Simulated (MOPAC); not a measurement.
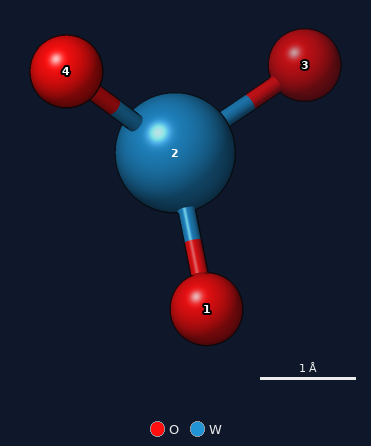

**Figure 1.** The input geometry (ball-and-stick view, seen at a tilt; atoms are numbered from 1 in the order of the input). Sticks mark near contacts.

Frequency calculation, with input and output: WO$_{3}$

System: WO$_{3}$, SMILES [O]=[W](=[O])=[O].
Method: PM6, closed shell (MOPAC 23.2.5).

The geometry was optimised with PM6.

## Input (mol.mop)
```
PM6 SINGLET THERMO(298,398,100) FORCE AUX(PRECISION=6) THREADS=1
PM6 frequencies
[O]=[W](=[O])=[O]
O -0.386329 1 0.196826 1 1.632554 1
W -0.272143 1 -0.211048 1 -0.055750 1
O 1.002924 1 -1.313015 1 -0.491250 1
O -0.579532 1 1.084016 1 -1.177405 1
```

Launched with:
```bash
mopac mol.mop
```

## Log
```
MOPAC v23.2.5
PM6 CALCULATION RESULTS

 *  PM6        - The PM6 Hamiltonian to be used
 *  SINGLET    - SPIN STATE DEFINED AS A SINGLET
 *  FORCE      - FORCE CALCULATION SPECIFIED
 *  THREADS=1  - MULTI-THREADING NOT USED
 *  AUX        - OUTPUT AUXILIARY INFORMATION
 *  THERMO     - THERMODYNAMIC QUANTITIES TO BE CALCULATED
PM6 SINGLET THERMO(298,398,100) FORCE AUX(PRECISION=6) THREADS=1
 PM6 frequencies
 [O]=[W](=[O])=[O]
   ATOM   CHEMICAL          X               Y               Z
  NUMBER   SYMBOL      (ANGSTROMS)     (ANGSTROMS)     (ANGSTROMS)

     1       O         -0.38632900  *   0.19682600  *   1.63255400  *
     2       W         -0.27214300  *  -0.21104800  *  -0.05575000  *
     3       O          1.00292400  *  -1.31301500  *  -0.49125000  *
     4       O         -0.57953200  *   1.08401600  *  -1.17740500  *

          CARTESIAN COORDINATES

    NO.       ATOM           X           Y           Z

     1         O         -0.3863      0.1968      1.6326
     2         W         -0.2721     -0.2110     -0.0558
     3         O          1.0029     -1.3130     -0.4912
     4         O         -0.5795      1.0840     -1.1774

           Empirical Formula: O3 W  =     4 atoms

      MOLECULAR POINT GROUP   :   C3v

 SINGLET STATE CALCULATION

      RHF CALCULATION, NO. OF DOUBLY OCCUPIED LEVELS = 12

          HEAT OF FORMATION =     -93.933742 KCALS/MOLE

          CARTESIAN COORDINATE DERIVATIVES

   NUMBER  ATOM         X            Y            Z

     1       O      0.001449     0.002582    -0.003523
     2       W      0.005421    -0.004364     0.008072
     3       O     -0.004140     0.005997    -0.000527
     4       O     -0.002730    -0.004215    -0.004022

 DIPOLE           X         Y         Z       TOTAL
 POINT-CHG.     0.254    -0.407     1.167     1.262
 HYBRID         0.267    -0.427     1.224     1.324
 SUM            0.521    -0.834     2.391     2.585

          GRADIENT NORM =   0.01515

          MOLECULAR WEIGHT =  231.85

          ROTATIONAL CONSTANTS IN CM(-1)

          A =    0.22646306   B =    0.22644689   C =    0.12082478

           PRINCIPAL MOMENTS OF INERTIA IN UNITS OF 10**(-40)*GRAM-CM**2

          A =      123.6085   B =      123.6173   C =      231.6806

          ORIENTATION OF MOLECULE IN FORCE CALCULATION

    NO.       ATOM         X         Y         Z

     1          O      -1.7260   -0.0234    0.0671
     2          W       0.0146   -0.0234    0.0671
     3          O       0.7789    1.5404    0.0671
     4          O       0.7789   -1.2478   -0.9058

    FIRST DERIVATIVES WILL BE USED IN THE CALCULATION OF SECOND DERIVATIVES

          ESTIMATED TIME TO COMPLETE CALCULATION =        0.38 SECONDS

    FOR POINT-GROUP C3v  THERE ARE   6 UNIQUE SYMMETRY FUNCTIONS.

 STEP:   1 TIME =     0.01 SECS, INTEGRAL =      0.01 TIME LEFT: 172799.98
 STEP:   2 TIME =     0.00 SECS, INTEGRAL =      0.01 TIME LEFT: 172799.98
 STEP:   3 TIME =     0.00 SECS, INTEGRAL =      0.01 TIME LEFT: 172799.98
 STEP:   4 TIME =     0.01 SECS, INTEGRAL =      0.02 TIME LEFT: 172799.97
 STEP:   5 TIME =     0.01 SECS, INTEGRAL =      0.02 TIME LEFT: 172799.96
 STEP:   6 TIME =     0.01 SECS, INTEGRAL =      0.03 TIME LEFT: 172799.95
 STEP:   7                       INTEGRAL =      0.03 TIME LEFT: 172799.95
 STEP:   8                       INTEGRAL =      0.03 TIME LEFT: 172799.95
 STEP:   9                       INTEGRAL =      0.03 TIME LEFT: 172799.95
 STEP:  10                       INTEGRAL =      0.03 TIME LEFT: 172799.95
 STEP:  11                       INTEGRAL =      0.03 TIME LEFT: 172799.95
 STEP:  12                       INTEGRAL =      0.03 TIME LEFT: 172799.95

(To convert to Hartree/Bohr^2, multiply by (10^(-21) x N x a0^2)/(4.184 x 627.51) =  0.0642)

           FORCE MATRIX IN MILLIDYNES/ANGSTROM

                  O  1       W  2       O  3       O  4
 ------------------------------------------------------
     O    1   6.933125
     W    2   6.614288  14.742009
     O    3   0.422791   6.618457   6.933125
     O    4   0.422531   6.615494   0.422531   6.933125

          HEAT OF FORMATION =     -93.933742 KCALS/MOLE

          ZERO POINT ENERGY       4.910 KCAL/MOL

           NORMAL COORDINATE ANALYSIS (Total motion = 1 Angstrom)

   Root No.       1         2         3         4         5         6

                 1 A1      1 E       1 E       2 E       2 E       2 A1

                 181.1     289.7     289.7     887.6     887.6     899.1

           1   -0.0081   -0.0561    0.0036    0.1271    0.4687    0.3281
           2   -0.1012   -0.0017    0.4330    0.0037   -0.0013    0.0022
           3    0.2900    0.1010    0.1446    0.0015    0.0004   -0.0062
           4   -0.0157   -0.0514    0.0033   -0.0161   -0.0592   -0.0031
           5    0.0252   -0.0068   -0.0473   -0.0580    0.0115    0.0050
           6   -0.0723    0.0088   -0.0172   -0.0168    0.0169   -0.0144
           7    0.0945    0.3066   -0.2583    0.2047    0.0578   -0.1460
           8   -0.0372   -0.1847    0.0764    0.4217    0.1098   -0.2938
           9    0.2900   -0.1811    0.0116   -0.0004   -0.0015   -0.0062
          10    0.0945    0.3396    0.2170   -0.1473    0.1536   -0.1460
          11   -0.1513    0.2642    0.0337    0.2416   -0.2405    0.2339
          12    0.2502   -0.0213    0.0416    0.1914   -0.1931    0.1779

           MASS-WEIGHTED COORDINATE ANALYSIS (NORMAL COORDINATES)

   Root No.       1         2         3         4         5         6

                 1 A1      1 E       1 E       2 E       2 E       2 A1

                 181.1     289.7     289.7     887.6     887.6     899.1

           1   -0.0136   -0.0896    0.0062    0.1904    0.7450    0.5748
           2   -0.1702   -0.0004    0.7215    0.0059   -0.0020    0.0038
           3    0.4879    0.1621    0.2404    0.0024    0.0007   -0.0109
           4   -0.0898   -0.2782    0.0194   -0.0815   -0.3190   -0.0186
           5    0.1438   -0.0376   -0.2668   -0.3130    0.0570    0.0299
           6   -0.4120    0.0475   -0.0973   -0.0915    0.0894   -0.0855
           7    0.1589    0.4886   -0.4318    0.3232    0.0965   -0.2558
           8   -0.0626   -0.2947    0.1282    0.6661    0.1839   -0.5147
           9    0.4879   -0.2893    0.0202   -0.0006   -0.0024   -0.0109
          10    0.1589    0.5439    0.3598   -0.2373    0.2397   -0.2558
          11   -0.2545    0.4224    0.0548    0.3889   -0.3751    0.4097
          12    0.4209   -0.0338    0.0693    0.3082   -0.3012    0.3117

          DESCRIPTION OF VIBRATIONS

 VIBRATION          1    1A1         ATOM PAIR     ENERGY CONTRIBUTION    RADIAL
 FREQUENCY           181.10         W 2 -- O 4         +33.3% ( 50.4%)      0.6%
 TRANSITION DIPOLE   1.9346         W 2 -- O 3         +33.3% ( 50.4%)      0.6%
 TRAVEL (Ang.)       0.1868         O 1 -- W 2         +33.3% ( 50.4%)      0.6%
 REDUCED MASS       10.6680
 EFFECTIVE MASS     38.6476
 FORCE CONSTANT      0.2061

 VIBRATION          3    1E          ATOM PAIR     ENERGY CONTRIBUTION    RADIAL
 FREQUENCY           289.72         O 1 -- W 2         +60.8% ( 72.9%)      0.0%
 TRANSITION DIPOLE   0.9147         W 2 -- O 3         +22.9% ( 44.8%)      6.6%
 TRAVEL (Ang.)       0.1759         W 2 -- O 4         +16.3% ( 37.8%)     11.7%
 REDUCED MASS        7.5220
 EFFECTIVE MASS     30.6257
 FORCE CONSTANT      0.3720

 VIBRATION          5    2E          ATOM PAIR     ENERGY CONTRIBUTION    RADIAL
 FREQUENCY           887.55         O 1 -- W 2         +61.4% ( 80.9%)     99.0%
 TRANSITION DIPOLE   4.3435         W 2 -- O 4         +32.6% ( 58.9%)     90.4%
 TRAVEL (Ang.)       0.0938         W 2 -- O 3          +6.0% ( 25.2%)     44.6%
 REDUCED MASS        8.6398
 EFFECTIVE MASS     25.8934
 FORCE CONSTANT      4.0100

 VIBRATION          6    2A1         ATOM PAIR     ENERGY CONTRIBUTION    RADIAL
 FREQUENCY           899.15         W 2 -- O 4         +33.3% ( 55.3%)     98.3%
 TRANSITION DIPOLE   0.7022         W 2 -- O 3         +33.3% ( 55.3%)     98.3%
 TRAVEL (Ang.)       0.1195         O 1 -- W 2         +33.3% ( 55.3%)     98.3%
 REDUCED MASS        5.2557
 EFFECTIVE MASS     16.6649
 FORCE CONSTANT      2.5035

      SYMMETRY NUMBER FOR POINT-GROUP C3v =  3

          SYSTEM IS A GROUND STATE

 [O]=[W](=[O])=[O]
 PM6 frequencies

          MOLECULE IS NOT LINEAR

          THERE ARE  6 GENUINE VIBRATIONS IN THIS SYSTEM
          THIS THERMODYNAMICS CALCULATION IS LIMITED TO
          MOLECULES WHICH HAVE NO INTERNAL ROTATIONS

                    CALCULATED THERMODYNAMIC PROPERTIES
                                          *
   TEMP. (K)   PARTITION FUNCTION   H.O.F.    ENTHALPY  HEAT CAPACITY ENTROPY
                                   KCAL/MOL   CAL/MOLE    CAL/K/MOL  CAL/K/MOL

 298.00  VIB.     0.3151D+01                  1018.4510     6.7843     5.6984
         ROT.     0.2237D+05                   888.2803     2.9808    22.8839
         INT.     0.7050D+05                  1906.7313     9.7651    28.5823
         TRA.     0.3413D+28                  1480.4672     4.9680    42.2224
         TOT.                      -93.934    3387.1985    14.7332    70.8046

 298.00  VIB.     0.3151D+01                  1018.4510     6.7843     5.6984
         ROT.     0.2237D+05                   888.2803     2.9808    22.8839
         INT.     0.7050D+05                  1906.7313     9.7651    28.5823
         TRA.     0.3413D+28                  1480.4672     4.9680    42.2224
         TOT.                      -93.934    3387.1985    14.7332    70.8046

 398.00  VIB.     0.5581D+01                  1772.9607     8.2245     7.8715
         ROT.     0.3453D+05                  1186.3609     2.9808    23.7464
         INT.     0.1927D+06                  2959.3217    11.2053    31.6179
         TRA.     0.5268D+28                  1977.2682     4.9680    43.6599
         TOT.                      -92.384    4936.5899    16.1733    75.2779

   *: NOTE: HEATS OF FORMATION ARE RELATIVE TO THE
            ELEMENTS IN THEIR STANDARD STATE AT 298K
              (=  Standard Enthalpy of Formation).

            Hvib:  Zero-point energy is not included.
                   frequencies of less than zero cm-1 are not included.
            Hrot = (3/2)RT
            Htra = (3/2)RT + pV = (5/2)RT

            Heat capacity is Cp, not Cv

           FORCE CONSTANT IN CARTESIAN COORDINATES (Millidynes/A)

    ATOM   CHEMICAL       X               Y               Z
   NUMBER   SYMBOL  FORCE CONSTANT  FORCE CONSTANT  FORCE CONSTANT

      1       O        6.915056        0.422318        0.140094
      2       W       10.012131        9.445301        2.745386
      3       O        1.688158        5.649216        0.140093
      4       O        1.688295        3.609110        2.180063

 *                    *
 * JOB ENDED NORMALLY *
 *                    *

 TOTAL JOB TIME:             0.07 SECONDS

 == MOPAC DONE ==
```

## Key numbers

| quantity | value |
| --- | --- |
| outcome | converged |
| heat of formation | −93.93 kcal/mol |
| basis functions | 21 |
| zero-point energy | 0.007825 hartree |
| wavenumbers, lowest and highest | 181 and 899 cm⁻¹ |
| hardware | 1 thread of AMD EPYC (Zen 3), 16 GiB of memory available, shared host |
| peak memory | 0.082 GiB |

## Remarks

MOPAC's energies along a path are heats of formation.
